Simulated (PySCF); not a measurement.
```yaml
atoms:
  - { symbol: C, position_ang: [-3.2465, 2.1965, -0.7023] }
  - { symbol: C, position_ang: [-2.2679, 1.6013, -0.3426] }
  - { symbol: C, position_ang: [-1.0949, 0.8994, 0.0339] }
  - { symbol: C, position_ang: [-0.8078, 0.6337, 1.3123] }
  - { symbol: C, position_ang: [-0.1960, 0.5502, -1.0765] }
  - { symbol: N, position_ang: [0.6035, -0.4149, -1.1537] }
  - { symbol: Si, position_ang: [1.1095, -1.7534, -0.2237] }
  - { symbol: P, position_ang: [2.8385, -1.0067, 1.0095] }
  - { symbol: H, position_ang: [-4.1083, 2.7158, -0.9993] }
  - { symbol: H, position_ang: [0.1159, 0.1510, 1.5854] }
  - { symbol: H, position_ang: [-1.4645, 0.9309, 2.1123] }
  - { symbol: H, position_ang: [-0.2555, 1.2247, -1.9347] }
  - { symbol: H, position_ang: [1.4957, -2.7121, -1.2597] }
  - { symbol: H, position_ang: [0.1957, -2.3713, 0.7488] }
  - { symbol: H, position_ang: [3.5477, -2.1883, 0.9276] }
  - { symbol: H, position_ang: [3.5273, -0.4480, -0.0488] }
```

Geometry: GFN2-xTB.

Level of theory: PBE0/pcSseg-1, SCF density, gas phase, non-relativistic in PySCF 2.14.0.

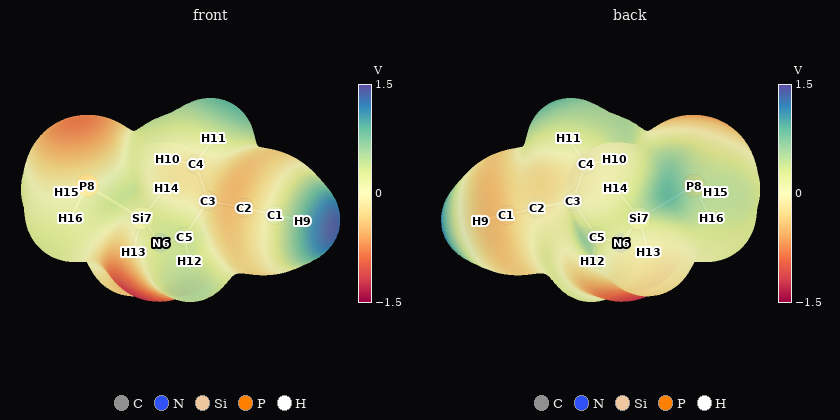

C5H8NPSi (SMILES C#CC(=C)/C=N\[SiH2]P). The electrostatic potential painted on the density surface at 0.001 e/bohr³, seen from the front and from behind; the colour scale runs from red (negative) to blue (positive).

> Where is the surface potential most negative and most positive?

The most negative region (about −1.2 V) lies over N6, the most positive (about +1.4 V) over H9. N6 is a likely acceptor of a hydrogen bond.

The PBE0/pcSseg-1 NMR shielding run behind this (16 atoms in its input) took 84 s of wall time on one thread of Arm Neoverse N1, with a peak memory of 0.84 GiB. The host was shared with other jobs, which can slow a run.
